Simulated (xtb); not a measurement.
# GeSiH5O (SMILES [SiH3][O][GeH2]), step by step

Aim: a structure relaxation (GFN1-xTB), then vibrational wavenumbers of GeSiH5O. 

The calculation is run with xtb 6.7.1.

2 further runs of the same task are left out: 2 set aside as unsound or not needed.

## Step 1: The molecule

The species is GeSiH5O (8 atoms), meant as a doublet with charge 0. As SMILES, `[SiH3][O][GeH2]`. Geometry: a rough force-field guess. This is one conformer, not always the lowest. The run starts from this shape.

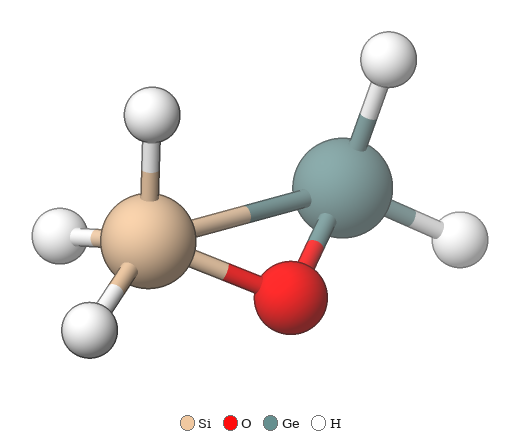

The structure, seen from a chosen angle (silicon light orange, oxygen red, germanium teal, hydrogen white).

## Step 2: A geometry optimisation at GFN1-xTB (GBSA acetonitrile) (run 1)

The input, .CHRG:

```
0
```

The input, .UHF:

```
1
```

The input, input.xyz:

```xyz
8

Si    -0.56540000     0.99680000    -0.31080000
O     -0.46130000    -0.14350000     0.91350000
Ge     0.51430000    -1.43460000     0.18130000
H     -1.20660000     0.47140000    -1.50260000
H      0.71310000     1.55330000    -0.71660000
H     -1.43080000     2.17280000     0.17680000
H      2.05380000    -0.97510000     0.14600000
H      0.47500000    -2.69820000     1.05660000
```

The run is started by

```
$ xtb input.xyz --gbsa acetonitrile --gfn 1 --opt vtight | tee input.out
```

The program printed:

```text
* xtb version 6.7.1
[...]
      * Solvation model:               GBSA
        Solvent                        acetonitrile
[...]
        Solvent mass                       4.1050E+01 g/mol
[...]
          :  # basis functions                  34          :
[...]
          :  # electrons                        19          :
[...]
          :  Hamiltonian                  GFN1-xTB          :
[...]
          :  net charge                          0          :
          :  unpaired electrons                  1          :
[...]
   *** convergence criteria satisfied after 12 iterations ***
[...]
   *** GEOMETRY OPTIMIZATION CONVERGED AFTER 91 ITERATIONS ***
[...]
   *** convergence criteria satisfied after 3 iterations ***
[...]
         ::                     SUMMARY                     ::
         :::::::::::::::::::::::::::::::::::::::::::::::::::::
         :: total energy             -10.970770076115 Eh    ::
         :: total w/o Gsasa/hb       -10.969154197395 Eh    ::
         :: gradient norm              0.000057283114 Eh/a0 ::
         :: HOMO-LUMO gap              3.845756646741 eV    ::
         ::.................................................::
         :: SCC energy               -11.031891420206 Eh    ::
         :: -> electrostatic           0.055563749179 Eh    ::
         :: -> Gsolv                  -0.006730198804 Eh    ::
         ::    -> Gelec               -0.005114320083 Eh    ::
         ::    -> Gsasa               -0.005795577404 Eh    ::
         ::    -> Ghb                 -0.000040488579 Eh    ::
         ::    -> Gshift               0.004220187262 Eh    ::
         :: repulsion energy           0.063232361808 Eh    ::
         :: dispersion energy         -0.002111017717 Eh    ::
         :: halogen bond corr.         0.000000000000 Eh    ::
[...]
        10        1.0000           -0.3778803             -10.2826 (HOMO)
        11                         -0.2365513              -6.4369 (LUMO)
[...]
     #   Z sym  total        # sym  WBO       # sym  WBO       # sym  WBO
 ---------------------------------------------------------------------------
     1  14 Si   4.399 --     2 O    1.484     5 H    0.931     6 H    0.930
                             4 H    0.929     3 Ge   0.117
     2   8 O    2.423 --     1 Si   1.484     3 Ge   0.874
     3  32 Ge   2.897 --     8 H    0.922     7 H    0.922     2 O    0.874
                             1 Si   0.117
     4   1 H    0.991 --     1 Si   0.929
     5   1 H    0.991 --     1 Si   0.931
     6   1 H    0.991 --     1 Si   0.930
     7   1 H    0.997 --     3 Ge   0.922
     8   1 H    0.997 --     3 Ge   0.922
 ---------------------------------------------------------------------------
[...]
          | TOTAL ENERGY              -10.970770076115 Eh   |
          | GRADIENT NORM               0.000057283114 Eh/α |
          | HOMO-LUMO GAP               3.845756646741 eV   |
           -------------------------------------------------
[...]
```

Standard error:

```text
normal termination of xtb
```

It also wrote xtbopt.xyz:

```text
8
 energy: -10.970770076115 gnorm: 0.000057283114 xtb: 6.7.1
Si          -0.63648753253180        1.14969434408222       -0.48378429937009
O            0.04746171156221       -0.25740636295455       -0.09485276520294
Ge           0.80019579768048       -1.92508103851111        0.25636950778000
H           -1.38729023640715        1.00446587299569       -1.72079323366347
H            0.39432626119049        2.15805495891933       -0.66422367017940
H           -1.53848626883763        1.55868972793430        0.57959202123557
H            2.24046009462741       -1.52379036778863        0.47394229745864
H            0.17192017271599       -2.22172713467724        1.59795014194168
```

Run time: 0.28 s. Hardware: 1 thread of AMD EPYC 9R45 (Zen 5), shared host.

Steps, from the record of the run:

```
step  energy from the first frame kept (eV)
   0                                 0.0000
   4                                -0.4878
   8                                -0.6715
  12                                -0.7831
  16                                -0.7990
  20                                -0.7996
  24                                -0.7997
  28                                -0.7998
  32                                -0.7998
  36                                -0.7999
  40                                -0.7999
  44                                -0.7999
  48                                -0.8000
  52                                -0.8000
  56                                -0.8000
  60                                -0.8000
  64                                -0.8000
  68                                -0.8001
  72                                -0.8001
  76                                -0.8001
  80                                -0.8001
  84                                -0.8001
  88                                -0.8001
  90                                -0.8001
```

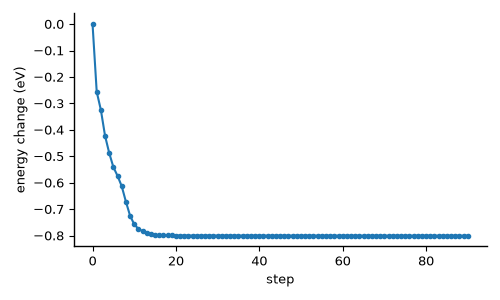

Energy along the run.

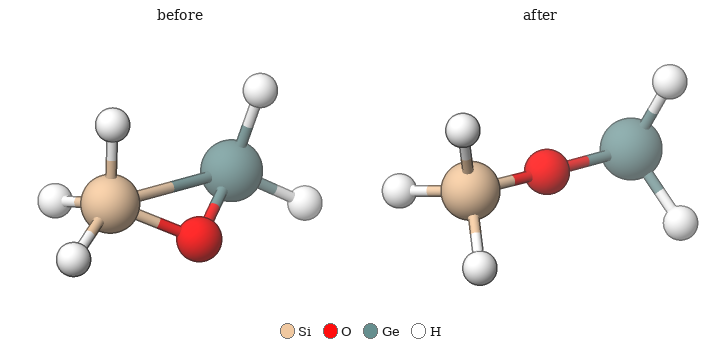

Before and after, at one scale.

After the run. Bond lengths: Si1–O2 1.612 Å, O2–Ge3 1.863 Å, Si1–H4 1.454 Å, Si1–H5 1.453 Å, Si1–H6 1.453 Å, Ge3–H7 1.511 Å, Ge3–H8 1.511 Å. Angles: Si1–O2–Ge3 176.5°, O2–Si1–H4 109.7°, O2–Si1–H5 109.6°, O2–Si1–H6 109.4°, O2–Ge3–H7 100.1°, O2–Ge3–H8 100.1°, H4–Si1–H5 109.3°, H4–Si1–H6 109.3°, H5–Si1–H6 109.6°, H7–Ge3–H8 108.7°.

## Step 3: Vibrational wavenumbers at GFN1-xTB (GBSA acetonitrile) (run 2)

The input, input.inp:

```
$chrg 0
$spin 1
$end
```

The input, input.xyz:

```xyz
8
GeH5OSi
Si    -0.636488     1.149694    -0.483784
O      0.047462    -0.257406    -0.094853
Ge     0.800196    -1.925081     0.256370
H     -1.387290     1.004466    -1.720793
H      0.394326     2.158055    -0.664224
H     -1.538486     1.558690     0.579592
H      2.240460    -1.523790     0.473942
H      0.171920    -2.221727     1.597950
```

The run is started by

```
$ xtb input.xyz --gbsa acetonitrile --input input.inp --gfn 1 --hess > run.log
```

The program printed (excerpt; [...] marks lines left out):

```text
* xtb version 6.7.1
[...]
      * Solvation model:               GBSA
        Solvent                        acetonitrile
[...]
        Solvent mass                       4.1050E+01 g/mol
[...]
          :  # basis functions                  34          :
[...]
          :  # electrons                        19          :
[...]
          :  Hamiltonian                  GFN1-xTB          :
[...]
          :  net charge                          0          :
          :  unpaired electrons                  1          :
[...]
   *** convergence criteria satisfied after 11 iterations ***
[...]
         ::                     SUMMARY                     ::
         :::::::::::::::::::::::::::::::::::::::::::::::::::::
         :: total energy             -10.970770076082 Eh    ::
         :: total w/o Gsasa/hb       -10.969154197190 Eh    ::
         :: gradient norm              0.000057299048 Eh/a0 ::
         :: HOMO-LUMO gap              3.845747548500 eV    ::
         ::.................................................::
         :: SCC energy               -11.031891539180 Eh    ::
         :: -> electrostatic           0.055563166773 Eh    ::
         :: -> Gsolv                  -0.006730205263 Eh    ::
         ::    -> Gelec               -0.005114326371 Eh    ::
         ::    -> Gsasa               -0.005795577368 Eh    ::
         ::    -> Ghb                 -0.000040488786 Eh    ::
         ::    -> Gshift               0.004220187262 Eh    ::
         :: repulsion energy           0.063232480840 Eh    ::
         :: dispersion energy         -0.002111017743 Eh    ::
         :: halogen bond corr.         0.000000000000 Eh    ::
[...]
        10        1.0000           -0.3778803             -10.2826 (HOMO)
        11                         -0.2365514              -6.4369 (LUMO)
[...]
          | TOTAL ENERGY              -10.970770076526 Eh   |
          | TOTAL ENTHALPY            -10.922450478511 Eh   |
          | TOTAL FREE ENERGY         -10.960403135013 Eh   |
          | GRADIENT NORM               0.000057288788 Eh/α |
[...]
```

Standard error:

```text
normal termination of xtb
```

It also wrote vibspectrum:

```text
$vibrational spectrum
#  mode     symmetry     wave number   IR intensity    selection rules
#                         cm**(-1)      (km*mol⁻¹)        IR
     1                      -0.00         0.00000          -
     2                      -0.00         0.00000          -
     3                      -0.00         0.00000          -
     4                       0.00         0.00000          -
     5                       0.00         0.00000          -
     6                       0.00         0.00000          -
     7        a             19.84         0.41294         YES
     8        a            118.85         6.80888         YES
     9        a            127.63         7.36967         YES
    10        a            291.55        92.94206         YES
    11        a            614.87        12.84908         YES
    12        a            634.25       222.76971         YES
    13        a            635.15       139.88036         YES
    14        a            649.71       248.69566         YES
    15        a            786.08       185.37991         YES
    16        a            867.61       254.17297         YES
    17        a            869.84       256.88577         YES
    18        a            879.89       684.98863         YES
    19        a            964.80       382.36204         YES
    20        a           1993.89       951.37757         YES
    21        a           2007.79       166.13236         YES
    22        a           2157.78       377.02648         YES
    23        a           2163.01       386.85175         YES
    24        a           2193.84        54.72435         YES
$end
```

It took 0.17 s on 1 thread of AMD EPYC 9R45 (Zen 5), shared host.

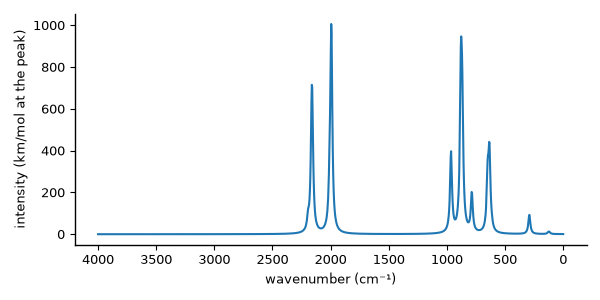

Harmonic infrared spectrum, unscaled, lines broadened by 10 cm⁻¹.

## Step 4: Results

```
                                    quantity         value
    run 1, GFN1-xTB: total energy at the end  -10.97077 Eh
              run 1, GFN1-xTB: dipole moment        3.01 D
run 1, GFN1-xTB: HOMO energy (partly filled)     -10.28 eV
                run 1, GFN1-xTB: LUMO energy      -6.44 eV
          run 1, GFN1-xTB: dispersion energy  -5.54 kJ/mol
 run 1, GFN1-xTB: solvent term in the energy  -17.7 kJ/mol
 run 2, GFN1-xTB: lowest harmonic wavenumber       20 cm⁻¹
run 2, GFN1-xTB: highest harmonic wavenumber     2194 cm⁻¹
          run 2, GFN1-xTB: zero-point energy  107.5 kJ/mol
```

In words: The optimisation (run 1, GFN1-xTB) took 91 steps and changed the energy by -0.800 eV. All 18 modes (run 2, GFN1-xTB) are real, though the softest (20 cm⁻¹) is within numerical noise. Mulliken charges (run 2, GFN1-xTB) run from -0.46 on O2 to +0.36 on Ge3.
